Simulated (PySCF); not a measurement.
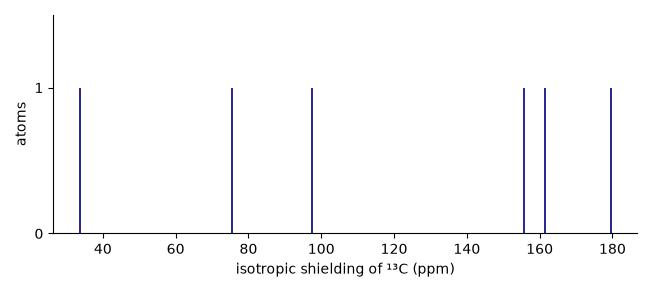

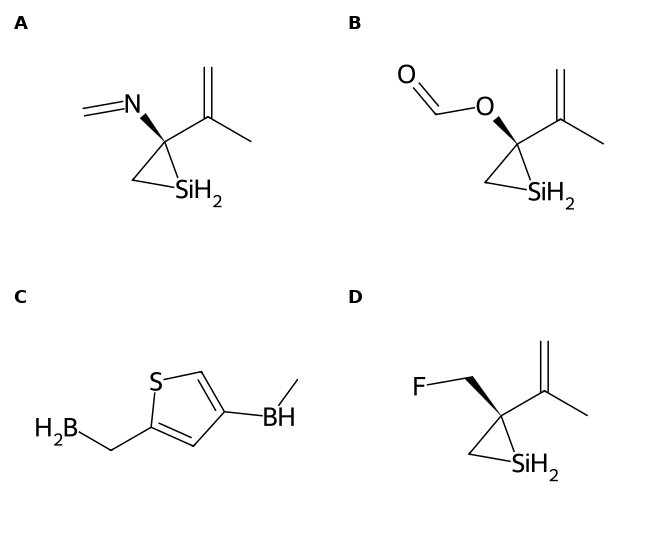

The sticks are computed shieldings of one of the molecules, for one fixed geometry (GFN2-xTB) with near-equal lines merged to their mean. Low shielding means a high chemical shift. Method: GIAO PBE0/pcSseg-1 NMR shielding, non-relativistic, gas phase (PySCF 2.14.0).

> Match the spectrum to a structure.

D, `C=C(C)[C@@]1(CF)C[SiH2]1`. Its 6 C atoms give lines at 33.6, 75.5, 97.5, 155.8, 161.5, 179.5 ppm.

The geometry is semi-empirical. Around B, Si such bond lengths and angles can be off by a tenth of an ångström or more and by several degrees, and values that hang on the shape move with them.

Cost: 4 timed runs behind this (PBE0/pcSseg-1 NMR shielding; inputs of 19 atoms) needed 68 to 90 s of wall time each, on one thread of Arm Neoverse N1. The hosts were shared with other jobs, which can slow a run.
